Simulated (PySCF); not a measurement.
## Electronic structure of MnBr (MnBr) (septet) in real space

Input

```
{"job": {"kind": "hepr", "xc": "BP86", "basis": {"default": "pcH-1", "Br": "dyall-v2z", "Mn": "dyall-v2z"}, "rel": "so"}, "charge": 0, "multiplicity": 7}
Mn     1.204310    -0.037146     0.004571
Br    -1.186866     0.008434    -0.016682
```

Launched as:

```sh
OMP_NUM_THREADS=1 python heavy_run.py task.json out
```

Geometry: PBE0-D3(BJ)/def2-SVP.

All numbers below come from BP86/pcH-1 Br:dyall-v2z Mn:dyall-v2z, SCF density, gas phase, X2C (PySCF).

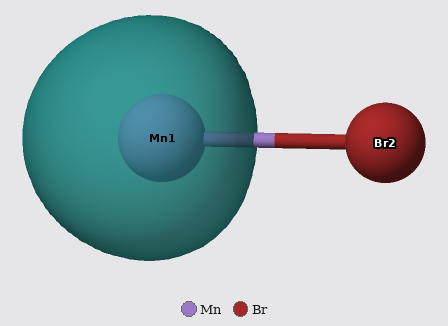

Figure 1. Isosurface of the spin density (α minus β) at +0.08 e/Å³ (teal), seen from one side.

Question: Describe the spin distribution.

Answer: The unpaired spin (6 electrons) lies mostly on Mn1 (about 5.7) and Br2 (about 0.3), in electrons by Hirshfeld's partition.

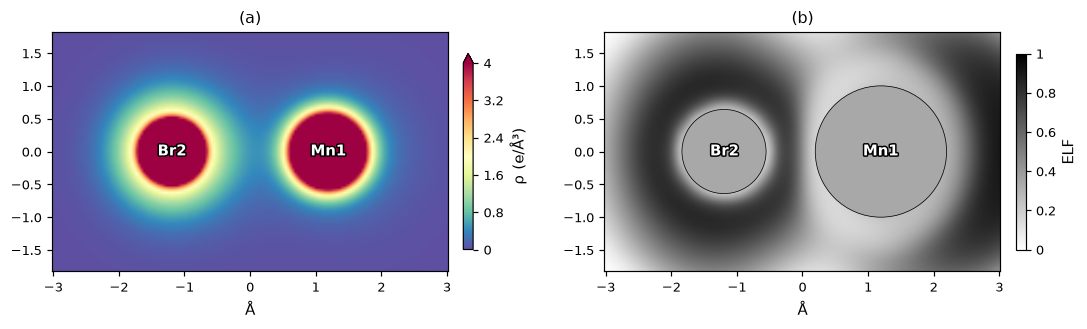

Figure 2. (a) total electron density; (b) ELF on a plane that holds the molecular axis. Grey discs cover the atomic cores in the ELF map.

Question: What does the map show?

Answer: The section cuts through Mn and Br sites.
Mn–Br (2.39 Å): the density is about 0.52 e/Å³ at the midpoint; the ELF peaks at about 0.75 in the valence shell of Br, 1.0 Å from its nucleus, and is about 0.45 at the midpoint.

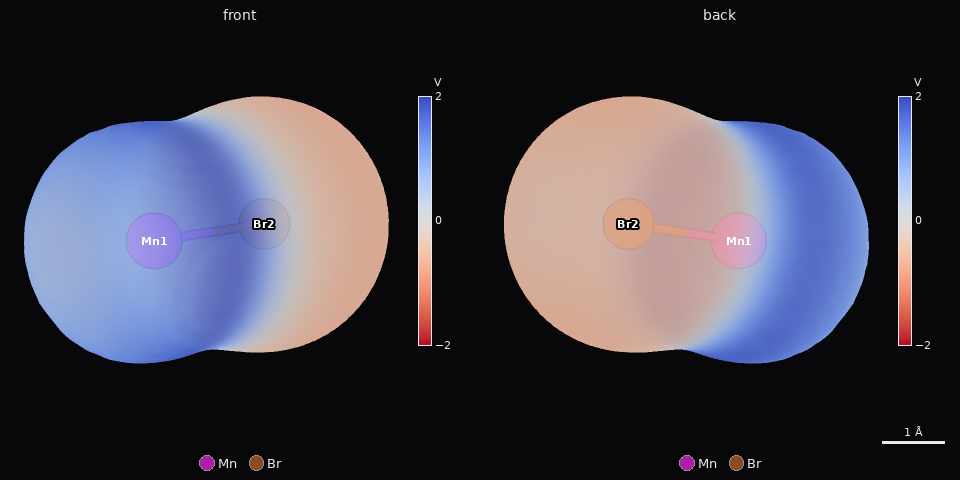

Figure 3. The electrostatic potential painted on the density surface at 0.002 e/bohr³, seen from the front and from behind; red is negative and blue positive.

Question: Which sites attract a positive test charge, and which a negative one?

Answer: A positive charge is drawn to the negative regions and a negative charge to the positive ones. The most negative region (about −0.6 V) lies over Br2, the most positive (about +1.7 V) over Mn1.

Question: What dipole moment does the calculation give?

Answer: Its dipole moment is 2.16 D.

Cost: the PySCF run behind this (2 atoms in its input) needed 17 s on one thread of Arm Neoverse V2, with a peak memory of 0.44 GiB. The host was shared with other jobs, which can slow a run.
